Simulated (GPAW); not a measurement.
# Screening of a field by 1T-GeS2 monolayer, part 2 of 2

How does 1T-GeS2 monolayer screen a perpendicular field?

GPAW 26.7.0; GPAW, PAW setups; layer in a repeated cell with vacuum, relaxation of atoms and in-plane cell (the session's first sound run).

So far. Step 5 (Field on): The dipole is now -0.0268 e Å, against 4.6e-4 in the run without a field. Step 8 (In a field): The dipole is now 0.0268 e Å, against 4.6e-4 in the run without a field.

**9. Field on**

Level of this step: GPAW, PAW setups; slab in vacuum (GPAW).

The input, run.py:

```python
import json
import numpy as np
from ase import Atoms
from gpaw import GPAW, PW
from gpaw.external import ConstantElectricField

slab = Atoms(
    ['S', 'Ge', 'S'],
    positions=[
        [1.72118, 0.99373, 9.00000],
        [-0.00000, -0.00000, 10.39709],
        [0.00000, 1.98745, 11.79418]],
    cell=[[3.44236, 0.0, 0.0], [-1.72118, 2.98118, 0.0], [0.0, 0.0, 20.7942]],
    pbc=[True, True, False])

slab.calc = GPAW(mode=PW(400), xc='PBE', kpts={'size': (9, 9, 1), 'gamma': True},
                 occupations={'name': 'fermi-dirac', 'width': 0.05}, nbands='200%',
                 convergence={'density': 1e-05}, maxiter=200,
                 poissonsolver={'dipolelayer': 'xy'},
                 external=ConstantElectricField(0.2, [0, 0, 1]),
                 symmetry={'tolerance': 1e-3}, txt='slab.txt')
result = {}
energy = slab.get_potential_energy()
fermi = slab.calc.get_fermi_level()
v = slab.calc.get_electrostatic_potential().mean((0, 1)) - fermi
n = slab.calc.get_pseudo_density().mean((0, 1))
L = slab.cell[2, 2]
z = np.arange(len(v)) * L / len(v)
low, high = slab.positions[:, 2].min(), slab.positions[:, 2].max()
below, above = np.interp([low - 6.8, high + 6.8], z, v)
slopes = [np.interp(x, z, np.gradient(v, z)) for x in (low - 6.8, high + 6.8)]
eps = np.array([[slab.calc.get_eigenvalues(k, s) for k in range(len(slab.calc.get_ibz_k_points()))]
                for s in range(slab.calc.get_number_of_spins())]) - fermi
top, bottom = eps[eps < 0].max(), eps[eps > 0].min()
dipole = slab.get_dipole_moment()[2]
print(f'energy {energy:.4f} eV, Fermi level {fermi:.4f} eV, dipole {dipole:.5f} e A')
print(f'potential 6.8 A off the faces, from the Fermi level: lower {below:.4f} eV, upper {above:.4f} eV')
print(f'slope of the potential there: lower {slopes[0]:.5f}, upper {slopes[1]:.5f} eV/A')
print(f'nearest levels on the mesh: {top:.4f} and {bottom:.4f} eV')
print('magnetic moment', round(slab.get_magnetic_moment(), 3))
result.update(energy=energy, fermi=fermi, dipole=dipole, below=below, above=above, slopes=slopes, edges=[top, bottom],
              z=z.tolist(), v=v.tolist(), n=n.tolist(), positions=slab.positions.tolist(),
              forces=slab.get_forces(apply_constraint=False).tolist(), moments=slab.get_magnetic_moments().tolist())
json.dump(result, open('result.json', 'w'))
```

Command:

```sh
$ OMP_NUM_THREADS=1 OPENBLAS_NUM_THREADS=1 python run.py
```

What it wrote:

```text
energy -13.3206 eV, Fermi level -2.8744 eV, dipole 0.05362 e A
potential 6.8 A off the faces, from the Fermi level: lower 6.5318 eV, upper 5.5863 eV
slope of the potential there: lower -0.00010, upper 0.00010 eV/A
nearest levels on the mesh: -0.4148 and 0.4012 eV
magnetic moment 0.0
```

Elapsed: 33 s, on 1 thread of Arm Neoverse V1, shared host; peak memory 0.25 GiB.

Electrostatic potential energy of an electron (without an applied field's), less the Fermi level, planar mean against z:

```tsv
z (Å)	electrostatic potential energy of an electron (without an applied field's), less the Fermi level, planar mean (eV)
0	6.06
2	6.53
4	6.53
6	6.53
8	4.51
10	-8.84
12	-11.7
14	5.54
16	5.59
18	5.59
20	5.59
```

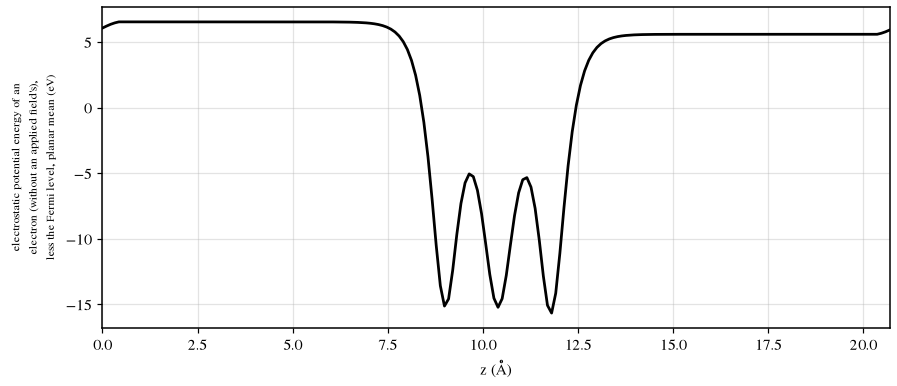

Electrostatic potential energy of an electron (without an applied field's), less the Fermi level, planar mean against z.

The dipole is now 0.0536 e Å, against 4.6e-4 in the run without a field.

**10. Field on**

run.py, as its differences from that of step 9:

```diff
@@ -19,3 +19,3 @@
                  poissonsolver={'dipolelayer': 'xy'},
-                 external=ConstantElectricField(0.2, [0, 0, 1]),
+                 external=ConstantElectricField(0.3, [0, 0, 1]),
                  symmetry={'tolerance': 1e-3}, txt='slab.txt')
```

What it wrote:

```text
energy -13.3273 eV, Fermi level -2.8763 eV, dipole 0.08045 e A
potential 6.8 A off the faces, from the Fermi level: lower 6.7710 eV, upper 5.3525 eV
slope of the potential there: lower -0.00010, upper 0.00010 eV/A
nearest levels on the mesh: -0.4147 and 0.4011 eV
magnetic moment 0.0
```

Elapsed: 33 s, on 1 thread; peak memory 0.25 GiB.

The dipole is now 0.0804 e Å, against 4.6e-4 in the run without a field.

**11. The series**

The members are put on one axis.

This step: induced dipole against applied field (GPAW 26.7.0).

Dipole along the normal against field:

```tsv
field (V/Å)	dipole along the normal (e·Å)
-0.200	-0.0536
-0.100	-0.0268
-0.050	-0.0134
0.000	4.6e-4
0.050	0.0134
0.100	0.0268
0.200	0.0536
0.300	0.0804
```

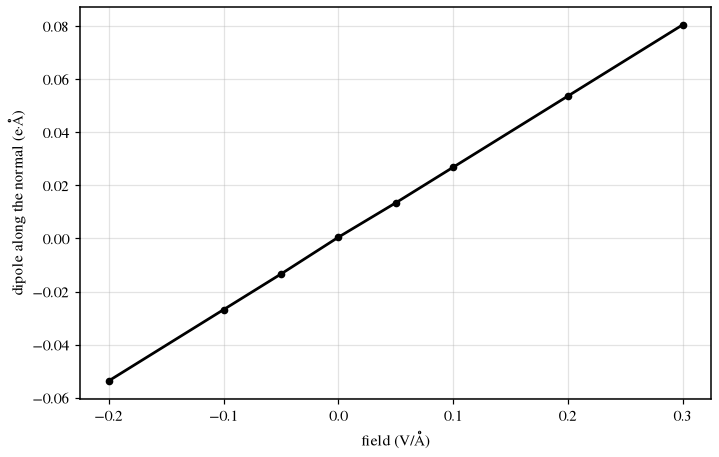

Dipole along the normal against field.

**12. Summary of results**

* work function, both faces (Fermi level placed in the gap by the smearing): 6.06 eV
* ionisation energy from the upper face (highest filled level on the mesh): 6.47 eV
* electron affinity from the upper face (lowest empty Kohn-Sham level on the mesh): 5.66 eV
* dipole along the normal: 4.6e-4 e Å, near the numerical noise
* induced dipole per field: 0.268 e Å per V/Å
* out-of-plane polarisability per area, α/(ε0 A): 4.73 Å

In words: The field induces 0.268 e Å per V/Å, a polarisable thickness α/(ε0 A) of 4.73 Å beside 2.79 Å between the outermost nuclei. A perfect conductor would give the distance between its two image planes; a dielectric of thickness t gives t(1 - 1/ε). The levels nearest the Fermi level on the mesh lie 0.816 eV apart, so the slab is gapped there: the smearing puts the Fermi level inside the gap, and from either face the ionisation energy is the work function plus 0.41 eV. Both are Kohn-Sham levels on the mesh, and semilocal gaps are too small, so the affinity tends to come out too large and the ionisation energy too small. The induced dipole is linear in the field over this range. The small printed dipole stands for a step of -8.0 meV from the lower to the upper face, and the probes find 3.4 meV; values this small are near the numerical noise of both. The layer's cell and atoms come from the relaxation; spin-orbit coupling and temperature are left out.

[Logs are printed without paths, hosts, clocks, repeated set-up lines and the standing remarks that a program may print on its own settings, such as how far it seeks lower states.]

[Hosts, paths, dates, database ids (printed as entryN), source tags and the programs' standing remarks are cut or masked in the printed files.]
